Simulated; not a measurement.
# Honeycomb GaP monolayer in a perpendicular field

What dipole does a perpendicular field induce in the honeycomb GaP monolayer, and does the gap follow? A positive field points along +c.

Program: an electronic-structure code. Level of theory: plane-wave DFT, PBE-D3(BJ), built-in PAW (set soft_1); PAW set soft_1. Results are calculated unless marked as measured.

## Step 1: Set-up

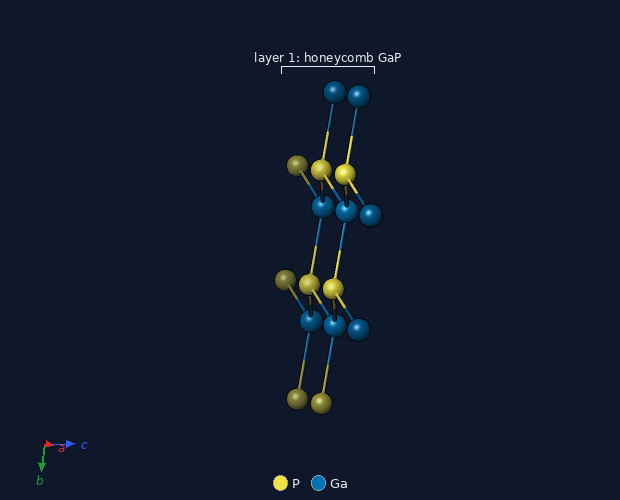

The starting structure, seen from the side, with the c axis across the page (phosphorus yellow, gallium blue). 2×2×1 cells are drawn. Some periodic images of atoms are drawn too.

The cell holds 2 atoms: 1 P and 1 Ga. Its edges and angles: a = 3.900 Å, b = 3.900 Å, c = 31.800 Å, α = 90.0°, β = 90.0°, γ = 120.0°. Vacuum lies along c.

## Step 2: Relaxation

The starting cell is a guess, so the in-plane lattice and the atoms are relaxed first, with the slab cut off from its images along the normal.

The input, input.yaml:

```yaml
crystal:
  lattice:
    - [3.9, 0.0, 0.0]
    - [-1.95, 3.3774990748, 0.0]
    - [0.0, 0.0, 31.7999999994]
  atoms:
    - { symbol: P, position: [0.6666666667, 0.3333333333, 0.4937106918] }
    - { symbol: Ga, position: [0.3333333333, 0.6666666667, 0.5062893082] }
  periodic: [true, true, false]
kpoints:
  mp_grid: { grid: [12, 12, 1] }
hamiltonian:
  xc: pbe
  dispersion: d3bj
  pseudopotentials: { kind: paw, paw: { folder: soft_1 } }
scf:
  occupations: { method: fermi_dirac, width: 0.05 }
  convergence: { dr2_threshold: 1.0e-09 }
relax:
  f_tol: 0.004
  max_steps: 90
  cell: {}
output:
  write_potential: true
  write_density: true
  volumetric_format: npy
```

The run is started by

```
$ dft run input.yaml --threads 2 --pin off --max-ram 3072MiB --backend cpu --events-out ev --progress --plain --runs-dir out
```

Then come: single point, field 0; single point, field 0.1 V/Å; single point, field -0.1 V/Å; response, atoms held. Settings of the main run: cutoff 420 eV, 12×12×1 k-mesh, smearing width 0.02585 eV, 1 layers, stack honeycomb GaP monolayer, PAW set soft 1.

**Question.** What will these runs give for the gap without field; and equivalent conductor thickness, atoms held?

The induced dipole equals that of a perfect conductor 3.05 Å thick, while the outer atoms lie 0.40 Å apart; an out-of-plane ε follows only once a thickness t is chosen, by 1 − 1/ε = 3.05 Å / t. The two faces differ: the vacuum level above lies 0.81 eV lower than the one below. The gap stays within 0.01 eV of 1.76 eV over the fields run, up to 0.1 V/Å in size.

```
gap without field                          : 1.76 eV
ionisation energy, upper face              : 4.93 eV
electron affinity, upper face              : 3.17 eV
step between the vacuum levels             : -0.809 eV
equivalent conductor thickness, atoms held : 3.05 Å
```

Semilocal functionals give gaps that are too small, and excitons are not included. Spin-orbit coupling is left out.

Wall times in the study that this comes from, which may hold more runs than are used here (PBE-D3(BJ), GaP, 2 atoms, k-mesh 12×12×1, cutoff 420 eV), all on 2 threads of Arm Neoverse V1, shared host:

| run | runs | wall time |
| --- | --- | --- |
| cell relaxation | 1 | 27 s |
| SCF, bands and DOS | 1 | 7.4 s |
| SCF and bands | 2 | 6.8 to 6.9 s each |

[Logs are printed without paths, hosts, clocks, repeated set-up lines and the standing remarks that a program may print on its own settings, such as how far it seeks lower states.]

[Hosts, paths, dates, database ids (printed as entryN), source tags and the programs' standing remarks are cut or masked in the printed files.]

[Maps of the electrostatic potential energy from the program leave out the sawtooth potential of an applied field or a dipole correction, so their vacuum need not be flat; planar profiles and work functions include it.]
